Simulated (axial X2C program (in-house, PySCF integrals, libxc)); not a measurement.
# InRu: relativistic diatomic calculation

- system: InRu. The reference is closed-shell InRu⁺; the roots are the vertical energy changes on adding an electron to it, which gives states of InRu. The distance is the PBE0 minimum at charge 0.
- method: EOM-EA-CCSD, two-component X2C with atomic mean-field Coulomb and Gaunt terms, In dyall-acv3z, Ru dyall-acv3z (cores contracted) (axial X2C program (in-house, PySCF integrals, libxc))

**Input**
```
{"zs": [49, 44], "q": 0, "bas": ["dyall-acv3z", "dyall-acv3z"], "r0": 2.67, "eom": "ea", "thr": -1.0, "nmax": 92, "grid": [1, 0.96, 1.045, 0.92, 1.09, 1.15]}
```

The line is the task of a batch: nuclear charges, charge, bases, a first guess of the distance and further settings. This report covers the levels named above. The log is that of the reference distance 2.667 Å.

Hardware: 1 thread of Arm Neoverse V2, 112 GiB of memory available, shared host.

The run was one of a batch that the task file lists, launched with:
```bash
python <driver script> task.json out
```

**Log**
```
two-component X2C + atomic mean field  HF
basis functions 304  fitting functions 1481  grid points 5803
iter        total energy     max residual
   1     -10401.732136096     3.45e-01
   2     -10401.770833979     5.60e-03
   3     -10401.772096971     3.69e-03
   4     -10401.772713686     1.39e-03
   5     -10401.772946490     8.67e-04
   6     -10401.773070871     8.20e-04
   7     -10401.773193225     7.15e-04
   8     -10401.773335901     5.75e-04
   9     -10401.773518898     3.68e-04
  10     -10401.773612978     1.77e-04
  11     -10401.773631259     9.94e-05
  12     -10401.773637834     5.38e-05
  13     -10401.773639072     3.46e-05
  14     -10401.773639341     2.62e-05
  15     -10401.773639536     1.83e-05
  16     -10401.773639623     1.33e-05
  17     -10401.773639664     9.38e-06
  18     -10401.773639686     7.75e-06
  19     -10401.773639703     6.25e-06
  20     -10401.773639717     3.35e-06
  21     -10401.773639723     2.29e-06
  22     -10401.773639725     1.38e-06
  23     -10401.773639726     1.03e-06
  24     -10401.773639726     1.38e-06
converged
one-electron -15166.79940950  Coulomb 4633.62569465  exact exchange -290.87173257  xc functional 0.00000000  nuclear repulsion 427.78630174  atomic mean-field constant -5.51449405
correlated 10  virtual 404  natural virtual 92  E(MP2) -0.303387485  MP2 remainder -0.049235207
iter   CCSD correlation   residual
   1     -0.243490093   2.17e-01
   2     -0.253564711   1.44e-01
   3     -0.260793986   8.01e-02
   4     -0.263254789   5.18e-02
   5     -0.265900157   3.57e-02
   6     -0.267038860   2.17e-02
   7     -0.267510200   1.58e-02
   8     -0.267946609   1.10e-02
   9     -0.268209815   7.65e-03
  10     -0.268341233   5.34e-03
  11     -0.268395490   3.75e-03
  12     -0.268434632   2.58e-03
  13     -0.268441456   1.79e-03
  14     -0.268451930   1.31e-03
  15     -0.268450802   9.58e-04
  16     -0.268450354   7.04e-04
  17     -0.268444365   5.18e-04
  18     -0.268441141   3.85e-04
  19     -0.268435407   2.89e-04
  20     -0.268435167   2.18e-04
  21     -0.268432339   1.66e-04
  22     -0.268431553   1.31e-04
  23     -0.268429366   1.05e-04
  24     -0.268427291   8.34e-05
  25     -0.268425229   6.06e-05
  26     -0.268424249   4.74e-05
  27     -0.268423240   3.82e-05
  28     -0.268423079   3.00e-05
  29     -0.268422647   2.34e-05
  30     -0.268422647   1.88e-05
(T) -0.023261613516862692  T1 0.0549  D1 0.0932  max T2 0.133
EOM-EA-CCSD roots
2*Omega      energy/Eh   energy/eV  one-particle weight
    1      -0.21983131     -5.9819      0.900
    1      -0.17251385     -4.6943      0.932
    1      -0.14422145     -3.9245      0.236
    1      -0.13641419     -3.7120      0.672
    1      -0.12629328     -3.4366      0.025
    3      -0.20523967     -5.5849      0.813
    3      -0.16557213     -4.5054      0.900
    3      -0.14212106     -3.8673      0.002
    3      -0.11408231     -3.1043      0.001
    5      -0.12072447     -3.2851      0.000
    5      -0.10853932     -2.9535      0.000  not converged
    7      -0.11555925     -3.1445      0.000
```

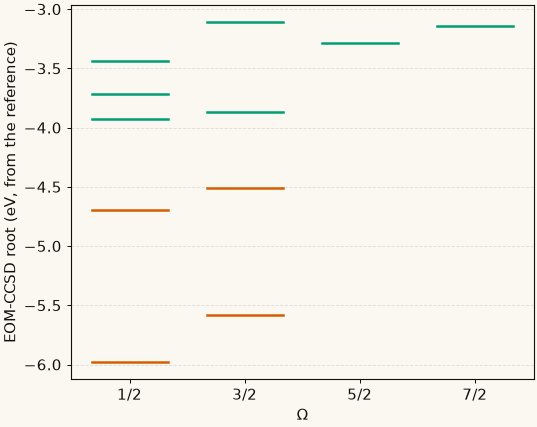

Figure 1. EOM-CCSD roots by Ω at 2.67 Å; roots whose one-particle weight is under 0.8 have the second colour. The lowest has Ω = 1/2 and lies at −5.982 eV, with one-particle weight 0.90. 7 of the 11 roots are less well described at this level.

**Results in brief**

- outcome: converged
- HF energy of the reference InRu⁺: −10401.77364 hartree
- MP2 energy of the reference InRu⁺: −10402.07703 hartree
- CCSD energy of the reference InRu⁺ (with the MP2 share of the virtual spinors left out of the coupled-cluster step): −10402.09130 hartree
- CCSD(T) energy of the reference InRu⁺: −10402.11456 hartree
- T1 diagnostic (spinor form; for a closed shell √2 times the usual value): 0.055
- wall time: 25 s
- peak memory: 0.8 GiB

**Notes**

To bear in mind: some roots did not converge.
